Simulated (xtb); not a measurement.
**Geometry relaxation, with input and output: CH$_{5}$AsNSi (part 1 of 4)**

System: CH$_{5}$AsNSi, multiplicity 2, SMILES N=C[SiH][AsH2].
Method: GFN1-xTB (xtb 6.7.1).

The geometry comes from this level: GFN2-xTB.

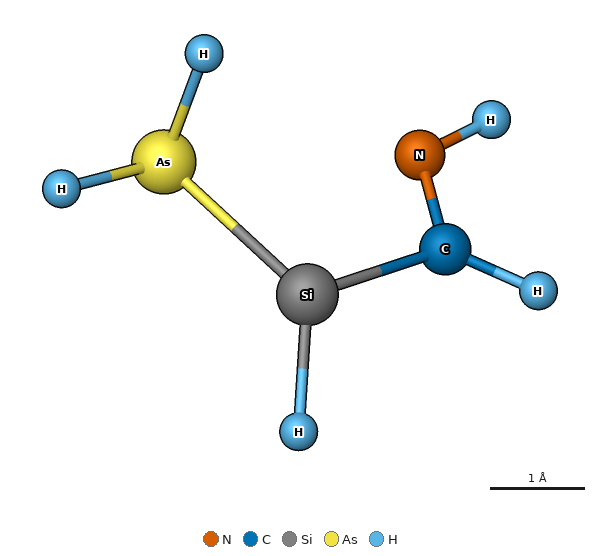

Figure 1. The structure as given in the input (ball-and-stick view, seen at a tilt).

Key numbers:

- outcome: converged
- electrons treated: 23
- total energy: −12.126457 hartree
- dispersion energy: −0.003505 hartree
- basis functions: 38
- zero-point energy: 0.051932 hartree
- dipole moment: 1.11 D
- wavenumbers, lowest and highest: 130 and 3390 cm⁻¹
- hardware: 1 thread of Intel Xeon (Granite Rapids), 96 GiB of memory available, shared host
- peak memory: 0.069 GiB

The input (geom.xyz):
```
9

N     -0.814010     1.011070    -0.847740
C      0.387850     1.208690    -0.465440
Si     1.014210    -0.240640     0.531190
As    -0.778850    -1.659490     0.148700
H     -1.265410     1.777870    -1.343980
H      0.924630     2.146990    -0.635370
H      2.437640    -0.502910     0.241070
H     -0.313380    -2.709360     1.136030
H     -1.592690    -1.032220     1.235550
```

File .CHRG:
```
0
```

File .UHF:
```
1
```

Launched with:
```bash
xtb geom.xyz --ohess vtight --gfn 1 > xtb.out 2> xtb.err
```

Output:
```
* xtb version 6.7.1
   ID    Z sym.   atoms
    1    7 N      1
    2    6 C      2
    3   14 Si     3
    4   33 As     4
    5    1 H      5-9

           -------------------------------------------------
          |                Calculation Setup                |
           -------------------------------------------------

          program call               : xtb geom.xyz --ohess vtight --gfn 1
          coordinate file            : geom.xyz
          omp threads                :                     1

           -------------------------------------------------
          |                 G F N 1 - x T B                 |
           -------------------------------------------------

      * Hamiltonian:
        H0-scaling (s, p, d)           1.850000    2.250000    2.000000
        zeta-weighting                 0.000000
      * Dispersion:
        s8                             2.400000
        a1                             0.630000
        a2                             5.000000
        s9                             0.000000
      * Repulsion:
        kExp                           1.500000
        rExp                           1.000000
      * Coulomb:
        alpha                          2.000000
        third order                    atomic
        anisotropic                    false
      * Halogen bond correction:
        rad-scale                      1.300000
        damping                        0.440000

          ...................................................
          :                      SETUP                      :
          :.................................................:
          :  # basis functions                  38          :
          :  # atomic orbitals                  36          :
          :  # shells                           20          :
          :  # electrons                        23          :
          :  # halogen bonds                     0          :
          :  max. iterations                   250          :
          :  Hamiltonian                  GFN1-xTB          :
          :  restarted?                      false          :
          :  GBSA solvation                  false          :
          :  PC potential                    false          :
          :  electronic temp.          300.0000000     K    :
          :  accuracy                    1.0000000          :
          :  -> integral cutoff          0.2500000E+02      :
          :  -> integral neglect         0.1000000E-07      :
          :  -> SCF convergence          0.1000000E-05 Eh   :
          :  -> wf. convergence          0.2000000E-04 e    :
          :  Broyden damping             0.4000000          :
          :  net charge                          0          :
          :  unpaired electrons                  1          :
          ...................................................

 iter      E             dE          RMSdq      gap      omega  full diag
   1    -12.1763256 -0.121763E+02  0.582E+00    1.94       0.0  T
   2    -12.1891377 -0.128121E-01  0.390E+00    1.37       1.0  T
   3    -11.9931969  0.195941E+00  0.346E+00    1.27       1.0  T
   4    -12.1385555 -0.145359E+00  0.183E+00    1.67       1.0  T
   5    -12.2288500 -0.902945E-01  0.186E-01    1.37       1.0  T
   6    -12.2292364 -0.386402E-03  0.510E-02    1.40       1.0  T
   7    -12.2292461 -0.971183E-05  0.345E-02    1.40       1.0  T
   8    -12.2292477 -0.155163E-05  0.162E-02    1.40       2.1  T
   9    -12.2292522 -0.451680E-05  0.204E-03    1.40      16.4  T
  10    -12.2292522 -0.316703E-08  0.772E-04    1.40      43.2  T
  11    -12.2292522 -0.264656E-08  0.191E-04    1.40     174.6  T
  12    -12.2292522 -0.104443E-09  0.510E-05    1.40     653.1  T

   *** convergence criteria satisfied after 12 iterations ***

         #    Occupation            Energy/Eh            Energy/eV
      -------------------------------------------------------------
         1        2.0000           -0.7404093             -20.1476
       ...           ...                  ...                  ...
         6        2.0000           -0.4816346             -13.1059
         7        2.0000           -0.4697938             -12.7837
         8        2.0000           -0.4648622             -12.6495
         9        2.0000           -0.4464246             -12.1478
        10        2.0000           -0.4220541             -11.4847
        11        2.0000           -0.3931890             -10.6992
        12        1.0000           -0.3203876              -8.7182 (HOMO)
        13                         -0.2690516              -7.3213 (LUMO)
        14                         -0.2056242              -5.5953
        15                         -0.1840580              -5.0085
        16                         -0.1658216              -4.5122
        17                         -0.1372414              -3.7345
       ...                                ...                  ...
        36                          1.3840837              37.6628
      -------------------------------------------------------------
                  HL-Gap            0.0513360 Eh            1.3969 eV
             Fermi-level           -0.3257537 Eh           -8.8642 eV

 SCC (total)                   0 d,  0 h,  0 min,  0.006 sec
 SCC setup                      ...        0 min,  0.000 sec (  0.953%)
 Dispersion                     ...        0 min,  0.000 sec (  0.448%)
 classical contributions        ...        0 min,  0.000 sec (  0.195%)
 integral evaluation            ...        0 min,  0.002 sec ( 24.644%)
 iterations                     ...        0 min,  0.002 sec ( 29.849%)
 molecular gradient             ...        0 min,  0.003 sec ( 42.325%)
 printout                       ...        0 min,  0.000 sec (  1.502%)

         :::::::::::::::::::::::::::::::::::::::::::::::::::::
         ::                     SUMMARY                     ::
         :::::::::::::::::::::::::::::::::::::::::::::::::::::
         :: total energy             -12.121909615479 Eh    ::
         :: gradient norm              0.054207323392 Eh/a0 ::
         :: HOMO-LUMO gap              1.396923228493 eV    ::
         ::.................................................::
         :: SCC energy               -12.229252209672 Eh    ::
         :: -> electrostatic           0.016665504930 Eh    ::
         :: repulsion energy           0.110928549784 Eh    ::
         :: dispersion energy         -0.003585955591 Eh    ::
         :: halogen bond corr.         0.000000000000 Eh    ::
         :: add. restraining           0.000000000000 Eh    ::
         :: total charge              -0.000000000000 e     ::
         :::::::::::::::::::::::::::::::::::::::::::::::::::::

      -----------------------------------------------------------
     |                   =====================                   |
     |                        A N C O P T                        |
     |                   =====================                   |
     |               Approximate Normal Coordinate               |
     |                Rational Function Optimizer                |
      -----------------------------------------------------------
      -----------------------------------------------------------
     |                   =====================                   |
     |                        A N C O P T                        |
     |                   =====================                   |
     |               Approximate Normal Coordinate               |
     |                Rational Function Optimizer                |
      -----------------------------------------------------------

          ...................................................
          :                      SETUP                      :
          :.................................................:
          :   optimization level         verytight          :
          :   max. optcycles                   200          :
          :   ANC micro-cycles                  20          :
          :   degrees of freedom                21          :
          :.................................................:
          :   RF solver                   davidson          :
          :   write xtbopt.log                true          :
          :   linear?                        false          :
          :   energy convergence         0.1000000E-06 Eh   :
          :   grad. convergence          0.2000000E-03 Eh/α :
          :   maxmium RF displ.          1.0000000          :
          :   Hlow (freq-cutoff)         0.1000000E-01      :
          :   Hmax (freq-cutoff)         5.0000000          :
          :   S6 in model hess.         20.0000000          :
          ...................................................

generating ANC from exact Hessian ...
Using Lindh-Hessian (1995)
 Shifting diagonal of input Hessian by    1.0791012384159219E-002
 Lowest  eigenvalues of input Hessian
    0.010000    0.000000    0.000000    0.000000    0.000000    0.000000
    0.000000    0.010964    0.011630    0.012388    0.013010    0.016012
    0.021053    0.024168    0.031208    0.055670    0.081501    0.100055
 Highest eigenvalues
    0.442044    0.468920    0.551041    0.967505    1.267232    1.895446

........................................................................
.............................. CYCLE    1 ..............................
........................................................................

 iter      E             dE          RMSdq      gap      omega  full diag
   1    -12.2292522 -0.122293E+02  0.559E-06    1.40       0.0  T
   2    -12.2292522  0.417444E-12  0.403E-06    1.40    8278.5  T
   3    -12.2292522 -0.193623E-12  0.487E-06    1.40    6849.0  T
     SCC iter.                  ...        0 min,  0.001 sec
     gradient                   ...        0 min,  0.003 sec
 * total energy  :   -12.1219096 Eh     change       -0.7894130E-11 Eh
   gradient norm :     0.0542062 Eh/α   predicted     0.0000000E+00 (-100.00%)
   displ. norm   :     0.2931614 α      lambda       -0.4749613E-02
   maximum displ.:     0.1575338 α      in ANC's #4, #9, #5, ...

........................................................................
.............................. CYCLE    2 ..............................
........................................................................

 iter      E             dE          RMSdq      gap      omega  full diag
   1    -12.2267683 -0.122268E+02  0.166E-01    1.41       0.0  T
   2    -12.2263257  0.442590E-03  0.196E-01    1.45       1.0  T
   3    -12.2270000 -0.674258E-03  0.636E-02    1.43       1.0  T
   4    -12.2270144 -0.144299E-04  0.239E-02    1.43       1.4  T
   5    -12.2270158 -0.143750E-05  0.717E-03    1.44       4.6  T
   6    -12.2270160 -0.179937E-06  0.258E-03    1.44      12.9  T
   7    -12.2270161 -0.339361E-07  0.167E-03    1.44      20.0  T
   8    -12.2270161 -0.246274E-07  0.257E-04    1.44     129.7  T
   9    -12.2270161 -0.634879E-09  0.183E-05    1.44    1821.1  T
  10    -12.2270161 -0.460076E-11  0.418E-06    1.44    7983.3  T
     SCC iter.                  ...        0 min,  0.001 sec
     gradient                   ...        0 min,  0.003 sec
 * total energy  :   -12.1241770 Eh     change       -0.2267409E-02 Eh
   gradient norm :     0.0219941 Eh/α   predicted    -0.2578905E-02 (  13.74%)
   displ. norm   :     0.2031995 α      lambda       -0.2053144E-02
   maximum displ.:     0.0972193 α      in ANC's #3, #10, #9, ...

........................................................................
.............................. CYCLE    3 ..............................
........................................................................

 iter      E             dE          RMSdq      gap      omega  full diag
   1    -12.2260111 -0.122260E+02  0.121E-01    1.35       0.0  T
   2    -12.2259939  0.171571E-04  0.998E-02    1.38       1.0  T
   3    -12.2261326 -0.138628E-03  0.552E-02    1.36       1.0  T
   4    -12.2261839 -0.513469E-04  0.247E-02    1.37       1.4  T
   5    -12.2261896 -0.566062E-05  0.773E-03    1.37       4.3  T
   6    -12.2261900 -0.404548E-06  0.131E-03    1.37      25.5  T
   7    -12.2261900 -0.109384E-07  0.321E-04    1.37     103.9  T
   8    -12.2261900 -0.741705E-09  0.119E-04    1.37     281.0  T
   9    -12.2261900 -0.112657E-09  0.799E-06    1.37    4172.0  T
     SCC iter.                  ...        0 min,  0.001 sec
     gradient                   ...        0 min,  0.003 sec
 * total energy  :   -12.1254437 Eh     change       -0.1266648E-02 Eh
   gradient norm :     0.0102797 Eh/α   predicted    -0.1068959E-02 ( -15.61%)
   displ. norm   :     0.1795410 α      lambda       -0.8642666E-03
   maximum displ.:     0.0912114 α      in ANC's #10, #6, #9, ...

........................................................................
.............................. CYCLE    4 ..............................
........................................................................

 iter      E             dE          RMSdq      gap      omega  full diag
   1    -12.2254774 -0.122255E+02  0.139E-01    1.32       0.0  T
   2    -12.2255033 -0.258756E-04  0.700E-02    1.34       1.0  T
   3    -12.2255448 -0.415490E-04  0.542E-02    1.33       1.0  T
   4    -12.2255816 -0.367397E-04  0.314E-02    1.33       1.1  T
   5    -12.2255964 -0.148429E-04  0.629E-03    1.33       5.3  T
   6    -12.2255970 -0.561887E-06  0.182E-03    1.33      18.3  T
   7    -12.2255970 -0.960663E-08  0.632E-04    1.33      52.7  T
   8    -12.2255970 -0.840004E-09  0.172E-04    1.33     194.1  T
   9    -12.2255970 -0.553008E-09  0.389E-06    1.33    8563.1  T
     SCC iter.                  ...        0 min,  0.001 sec
     gradient                   ...        0 min,  0.003 sec
 * total energy  :   -12.1259429 Eh     change       -0.4992587E-03 Eh
   gradient norm :     0.0095040 Eh/α   predicted    -0.4460630E-03 ( -10.65%)
   displ. norm   :     0.2191719 α      lambda       -0.7589004E-03
   maximum displ.:     0.1297922 α      in ANC's #6, #7, #9, ...

........................................................................
.............................. CYCLE    5 ..............................
........................................................................

 iter      E             dE          RMSdq      gap      omega  full diag
   1    -12.2279803 -0.122280E+02  0.207E-01    1.34       0.0  T
   2    -12.2278472  0.133120E-03  0.142E-01    1.36       1.0  T
   3    -12.2280473 -0.200121E-03  0.104E-01    1.35       1.0  T
   4    -12.2282402 -0.192815E-03  0.513E-02    1.35       1.0  T
   5    -12.2282688 -0.285891E-04  0.989E-03    1.35       3.4  T
   6    -12.2282699 -0.112096E-05  0.324E-03    1.35      10.3  T
   7    -12.2282699 -0.306117E-07  0.106E-03    1.35      31.6  T
   8    -12.2282699 -0.110202E-07  0.943E-05    1.35     353.5  T
   9    -12.2282699 -0.802309E-10  0.656E-06    1.35    5081.3  T
     SCC iter.                  ...        0 min,  0.001 sec
     gradient                   ...        0 min,  0.003 sec
 * total energy  :   -12.1262435 Eh     change       -0.3005327E-03 Eh
   gradient norm :     0.0082333 Eh/α   predicted    -0.3976770E-03 (  32.32%)
   displ. norm   :     0.0600307 α      lambda       -0.2101948E-03
   maximum displ.:     0.0419888 α      in ANC's #5, #7, #4, ...

........................................................................
.............................. CYCLE    6 ..............................
........................................................................

 iter      E             dE          RMSdq      gap      omega  full diag
   1    -12.2294486 -0.122294E+02  0.223E-02    1.36       0.0  T
   2    -12.2294492 -0.679498E-06  0.145E-02    1.35       2.3  T
   3    -12.2294497 -0.418547E-06  0.787E-03    1.35       4.2  T
   4    -12.2294486  0.103836E-05  0.914E-03    1.35       3.6  T
   5    -12.2294504 -0.177228E-05  0.195E-03    1.35      17.1  T
   6    -12.2294504 -0.449494E-07  0.681E-04    1.35      49.0  T
   7    -12.2294504 -0.164400E-08  0.169E-04    1.35     197.0  T
   8    -12.2294504 -0.434719E-09  0.103E-05    1.35    3227.2  T
     SCC iter.                  ...        0 min,  0.001 sec
     gradient                   ...        0 min,  0.003 sec
 * total energy  :   -12.1263677 Eh     change       -0.1242732E-03 Eh
   gradient norm :     0.0039506 Eh/α   predicted    -0.1054760E-03 ( -15.13%)
   displ. norm   :     0.0575597 α      lambda       -0.8549492E-04
   maximum displ.:     0.0365897 α      in ANC's #6, #4, #7, ...
```

The xtb run behind this (9 atoms in its input) took 0.4 s of wall time on one thread of Intel Xeon 6975P-C (Granite Rapids). The machine was shared, so the time is rough.
